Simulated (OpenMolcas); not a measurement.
# A workflow on SiH3O (SMILES [O][SiH3])

We compute a single-point energy (UHF/STO-3G), then a single-point energy (CASSCF(3,3)/STO-3G), then a single-point energy (CASPT2(3,3)/STO-3G), then a single-point energy (SC-NEVPT2(3,3)/STO-3G), then the energy (MRCI(3,3)/STO-3G) of SiH3O. 

Program for the calculation: OpenMolcas 26.06.

2 further runs of the same task are left out: 2 set aside as unsound or not needed.

## 1. The structure to begin with

The species is SiH3O (5 atoms), meant as a doublet with charge 0. SMILES: `[O][SiH3]`. The Si2–H5 distance was set to 3.740 Å, away from the relaxed value. At this shape a bond of the SMILES string is far longer than usual.

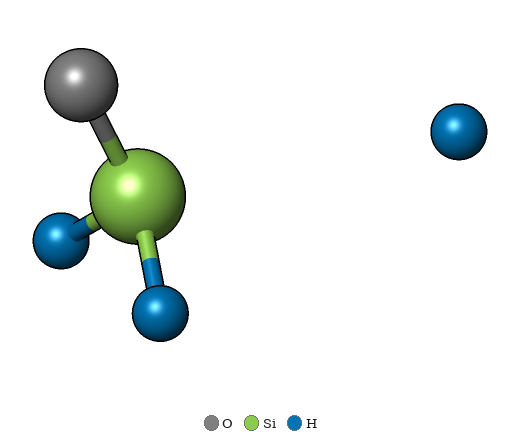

The structure, seen from a chosen angle (oxygen grey, silicon green, hydrogen blue).

## 2. A single-point energy at UHF/STO-3G (run 1)

Contents of input.xyz:

```xyz
5

O     -2.891214    -1.409346     0.473293
Si    -1.540454    -1.669356    -0.197047
H     -1.595254    -1.919596    -1.664407
H     -0.788714    -2.836456     0.356013
H      0.917210     1.125960     0.164480
```

Contents of step1.inp:

```
* H3OSi Hartree-Fock

&GATEWAY
  BASLIB = $CurrDir
  COORD = input.xyz
  BASIS = STO-3G
  GROUP = NoSym

&SEWARD

&SCF
  UHF
  SPIN = 2
  SCRAMBLE = 0.25
  PRORBITALS = 1 1
```

The basis set STO-3G is read from a file made from the Basis Set Exchange's data (not shown).

Run with:

```bash
export MOLCAS_MEM=1860
pymolcas step1.inp > step1.log
```

Standard output:

```text
--- Start Module: gateway ---
[...]
--- Stop Module: gateway /rc=_RC_ALL_IS_WELL_ ---
--- Start Module: seward ---
[...]
      Basis functions           17
--- Stop Module: seward /rc=_RC_ALL_IS_WELL_ ---
--- Start Module: scf ---
[...]
       Convergence after  35 Iterations
[...]
::    Total SCF energy                               -360.9948530404
[...]
      Total spin, S                                     0.8141974048
[...]
      Total electronic charge=   25.000000
      Total            charge=   -0.000000
[...]
      Dipole Moment (debye):
      Origin of the operator (angstrom)=   -1.9325   -1.5513    0.0192
                   X=  1.3227E+00               Y=  4.1392E-01               Z= -3.7844E-01           Total=  1.4367E+00
      Quadrupole Moment (debye*angstrom):
[...]
--- Stop Module: scf /rc=_RC_ALL_IS_WELL_ ---
[...]
```

Run time: 1.9 s. Hardware: 1 thread of Arm Neoverse V2, shared host; peak memory 0.37 GiB.

## 3. A single-point energy at CASSCF(3,3)/STO-3G (run 2)

input.xyz is that of step 2.

Contents of step2.inp:

```
* H3OSi CASSCF
>>> EXPORT MOLCAS_PRINT=2
&GATEWAY
BasLib = $CurrDir
Coord = input.xyz
Basis = STO-3G
Group = NoSym
&SEWARD
&RASSCF
FileOrb = $CurrDir/step1.UnaOrb
Spin = 2
Nactel = 3 0 0
Inactive = 11
Ras2 = 3
OrbListing = Nothing
OrbAppear = Compact
```

The basis set STO-3G is read from a file made from the Basis Set Exchange's data (not shown).

Run with:

```bash
export MOLCAS_MEM=1860
pymolcas step2.inp > step2.log
```

Standard output:

```text
--- Start Module: gateway ---
[...]
--- Stop Module: gateway /rc=_RC_ALL_IS_WELL_ ---
--- Start Module: seward ---
[...]
      Basis functions           17
--- Stop Module: seward /rc=_RC_ALL_IS_WELL_ ---
--- Start Module: rasscf ---
[...]
      Number of active orbitals                  3
[...]
      Spin quantum number                      0.5
[...]
      Active orbitals                            3
[...]
      Number of CSFs                             8
[...]
      Number of root(s) required                 1
[...]
      Convergence after 14 iterations
[...]
      printout of CI-coefficients larger than  0.05 for root  1
      energy=    -361.027722
      conf/sym  111     Coeff  Weight
             1  2u0  -0.93337 0.87117
             8  0u2  -0.35848 0.12850
      Natural orbitals and occupation numbers for root  1
      sym 1:   1.742530   1.000046   0.257424
      ************************************************************************************************************************
      *                                                    Final results                                                     *
[...]
::    RASSCF root number  1 Total energy:   -361.02772210
[...]
      Total electronic charge=   25.000000
      Total            charge=   -0.000000
[...]
      Dipole Moment (debye):
      Origin of the operator (angstrom)=   -1.9325   -1.5513    0.0192
                   X=  1.4761E+00               Y=  3.4348E-01               Z= -4.7405E-01           Total=  1.5879E+00
      Quadrupole Moment (debye*angstrom):
[...]
--- Stop Module: rasscf /rc=_RC_ALL_IS_WELL_ ---
[...]
```

Run time: 1.6 s. Hardware: 1 thread of Arm Neoverse V2, shared host; peak memory 0.37 GiB.

## 4. A single-point energy at CASPT2(3,3)/STO-3G (run 3)

input.xyz is that of step 3.

Contents of step3.inp:

```
&GATEWAY
 BasLib=$CurrDir
 Coord=input.xyz
 Basis=STO-3G
 Group=NoSym

&SEWARD

&RASSCF
 FileOrb=$CurrDir/step2.RasOrb
 Spin=2
 Nactel=3 0 0
 Inactive=11
 Ras2=3
 OrbListing=Nothing
 OrbAppear=Compact

&CASPT2
 Imaginary=0.1
 Frozen=6
```

The basis set STO-3G is read from a file made from the Basis Set Exchange's data (not shown).

Run with:

```bash
export MOLCAS_MEM=1860
pymolcas step3.inp > step3.log
```

Standard output:

```text
--- Start Module: gateway ---
[...]
--- Stop Module: gateway /rc=_RC_ALL_IS_WELL_ ---
[...]
      Basis functions           17
[...]
--- Start Module: rasscf ---
[...]
      Number of active orbitals                  3
[...]
      Spin quantum number                      0.5
[...]
      Active orbitals                            3
[...]
      Number of CSFs                             8
[...]
      Number of root(s) required                 1
[...]
      Convergence after  4 iterations
[...]
      printout of CI-coefficients larger than  0.05 for root  1
      energy=    -361.027722
      conf/sym  111     Coeff  Weight
             1  2u0  -0.93336 0.87117
             8  0u2  -0.35848 0.12851
      Natural orbitals and occupation numbers for root  1
      sym 1:   1.742523   1.000046   0.257431
      ************************************************************************************************************************
      *                                                    Final results                                                     *
[...]
::    RASSCF root number  1 Total energy:   -361.02772210
[...]
      Total electronic charge=   25.000000
      Total            charge=   -0.000000
[...]
      Dipole Moment (debye):
      Origin of the operator (angstrom)=   -1.9325   -1.5513    0.0192
                   X=  1.4761E+00               Y=  3.4346E-01               Z= -4.7406E-01           Total=  1.5879E+00
      Quadrupole Moment (debye*angstrom):
[...]
--- Stop Module: rasscf /rc=_RC_ALL_IS_WELL_ ---
--- Start Module: caspt2 ---
[...]
 ###    WARNING: User changed nr of frozen orbitals.                         ###
 ###############################################################################
[...]
      E2 (Variational):          -0.0566121101
      Total energy:            -361.0843342103
[...]
      Reference weight:           0.97048
[...]
::    CASPT2 Root  1     Total energy:   -361.08433421
[...]
--- Stop Module: caspt2 /rc=_RC_ALL_IS_WELL_ ---
[...]
```

Run time: 1.6 s. Hardware: 1 thread of Arm Neoverse V2, shared host; peak memory 0.37 GiB.

## 5. A single-point energy at SC-NEVPT2(3,3)/STO-3G (run 4)

input.xyz is that of step 4.

Contents of step4.input:

```
&gateway
 baslib = $CurrDir
 coord = input.xyz
 basis = STO-3G
 group = NoSym

&seward

&rasscf
 fileorb = $CurrDir/step2.RasOrb
 spin = 2
 nactel = 3 0 0
 inactive = 11
 ras2 = 3
 orblisting = Nothing
 orbappear = Compact

&caspt2
 sc-nevpt2
 frozen = 6
```

The basis set STO-3G is read from a file made from the Basis Set Exchange's data (not shown).

Run with:

```bash
export MOLCAS_MEM=1860
pymolcas step4.input > step4.log
```

Standard output:

```text
--- Start Module: gateway ---
[...]
--- Stop Module: gateway /rc=_RC_ALL_IS_WELL_ ---
[...]
      Basis functions           17
[...]
--- Start Module: rasscf ---
[...]
      Number of active orbitals                  3
[...]
      Spin quantum number                      0.5
[...]
      Active orbitals                            3
[...]
      Number of CSFs                             8
[...]
      Number of root(s) required                 1
[...]
      Convergence after  4 iterations
[...]
      printout of CI-coefficients larger than  0.05 for root  1
      energy=    -361.027722
      conf/sym  111     Coeff  Weight
             1  2u0  -0.93336 0.87117
             8  0u2  -0.35848 0.12851
      Natural orbitals and occupation numbers for root  1
      sym 1:   1.742523   1.000046   0.257431
      ************************************************************************************************************************
      *                                                    Final results                                                     *
[...]
::    RASSCF root number  1 Total energy:   -361.02772210
[...]
      Total electronic charge=   25.000000
      Total            charge=   -0.000000
[...]
      Dipole Moment (debye):
      Origin of the operator (angstrom)=   -1.9325   -1.5513    0.0192
                   X=  1.4761E+00               Y=  3.4346E-01               Z= -4.7406E-01           Total=  1.5879E+00
      Quadrupole Moment (debye*angstrom):
[...]
--- Stop Module: rasscf /rc=_RC_ALL_IS_WELL_ ---
--- Start Module: caspt2 ---
[...]
 ###    WARNING: User changed nr of frozen orbitals.                         ###
 ###############################################################################
[...]
      E2 (Variational):          -0.0553191572
[...]
      E2 (Variational):          -0.0552289836
      Total energy:            -361.0829510839
[...]
      Reference weight:           0.97197
[...]
::    SC-NEVPT2 Root  1     Total energy:   -361.08295108
[...]
--- Stop Module: caspt2 /rc=_RC_ALL_IS_WELL_ ---
[...]
```

Wall time 1.5 s (1 thread of Arm Neoverse V2, shared host); peak memory 0.37 GiB.

## 6. The energy at MRCI(3,3)/STO-3G (run 5)

input.xyz is that of step 5.

Contents of step5.inp:

```
* H3OSi MRCI

&gateway
  baslib = $CurrDir
  coord = input.xyz
  basis = STO-3G
  group = NoSym

&seward

&rasscf
  fileorb = $CurrDir/step2.RasOrb
  spin = 2
  nactel = 3 0 0
  inactive = 11
  ras2 = 3
  orblisting = Nothing
  orbappear = Compact

&motra
  lumorb
  frozen = 6

&guga
  electrons = 13
  spin = 2
  inactive = 5
  active = 3
  ciall = 1

&mrci
  sdci
```

The basis set STO-3G is read from a file made from the Basis Set Exchange's data (not shown).

Run with:

```bash
export MOLCAS_MEM=1860
pymolcas step5.inp > step5.log
```

Standard output:

```text
--- Start Module: gateway ---
[...]
--- Stop Module: gateway /rc=_RC_ALL_IS_WELL_ ---
[...]
      Basis functions           17
[...]
      Number of active orbitals                  3
[...]
      Spin quantum number                      0.5
[...]
      Active orbitals                            3
[...]
      Number of CSFs                             8
[...]
      Number of root(s) required                 1
[...]
      Convergence after  4 iterations
[...]
      printout of CI-coefficients larger than  0.05 for root  1
      energy=    -361.027722
      conf/sym  111     Coeff  Weight
             1  2u0  -0.93336 0.87117
             8  0u2  -0.35848 0.12851
      Natural orbitals and occupation numbers for root  1
      sym 1:   1.742523   1.000046   0.257431
      ************************************************************************************************************************
      *                                                    Final results                                                     *
[...]
::    RASSCF root number  1 Total energy:   -361.02772210
[...]
      Dipole Moment (debye):
      Origin of the operator (angstrom)=   -1.9325   -1.5513    0.0192
                   X=  1.4761E+00               Y=  3.4346E-01               Z= -4.7406E-01           Total=  1.5879E+00
      Quadrupole Moment (debye*angstrom):
[...]
      *** WARNING: Default frozen orbitals is overwritten by user input.
      *** Default values:   3
[...]
--- Start Module: guga ---
[...]
--- Stop Module: guga /rc=_RC_ALL_IS_WELL_ ---
--- Start Module: mrci ---
[...]
       (But an ACPF correction will be computed)
       USE THE DEFAULT ACPF G-VALUE GFAC=  0.15384615384615385
[...]
                      CI ENERGY:  -361.10464879
[...]
                ACPF CORRECTION:    -0.00419221
[...]
      Total electronic charge=   25.000000
      Total            charge=    0.000000
[...]
     ACPF CORRECTION:     -0.00419221
[...]
  CI State   1     Total energy:   -361.10464879     QDav:     -0.00500401     QACPF:     -0.00419221
[...]
--- Stop Module: mrci /rc=_RC_ALL_IS_WELL_ ---
[...]
```

It took 1.7 s on 1 thread of Arm Neoverse V2, shared host; peak memory 0.37 GiB.

## 7. What came out

```
                                                    quantity          value
                             run 1, UHF/STO-3G: total energy  -360.99485 Eh
                            run 1, UHF/STO-3G: dipole moment         1.44 D
       run 1, UHF/STO-3G: HOMO energy (highest over α and β)       -7.85 eV
        run 1, UHF/STO-3G: LUMO energy (lowest over α and β)        6.19 eV
                                     run 1, UHF/STO-3G: ⟨S²⟩          1.477
                     run 2, CASSCF(3,3)/STO-3G: total energy  -361.02772 Eh
   run 2, CASSCF(3,3)/STO-3G: dipole moment (CASSCF density)         1.59 D
                     run 3, CASPT2(3,3)/STO-3G: total energy  -361.08433 Eh
   run 3, CASPT2(3,3)/STO-3G: dipole moment (CASSCF density)         1.59 D
                  run 4, SC-NEVPT2(3,3)/STO-3G: total energy  -361.08295 Eh
run 4, SC-NEVPT2(3,3)/STO-3G: dipole moment (CASSCF density)         1.59 D
                       run 5, MRCI(3,3)/STO-3G: total energy  -361.10465 Eh
     run 5, MRCI(3,3)/STO-3G: dipole moment (CASSCF density)         1.59 D
```

What this shows: ⟨S²⟩ (run 1, UHF/STO-3G) is 1.48 where a pure doublet has 0.75: the reference is spin-contaminated. Mulliken charges (run 3, CASPT2(3,3)/STO-3G) of the CASSCF density run from -0.37 on O1 to +0.70 on Si2; they depend strongly on the basis. Mulliken charges (run 4, SC-NEVPT2(3,3)/STO-3G) of the CASSCF density run from -0.37 on O1 to +0.70 on Si2; they depend strongly on the basis.
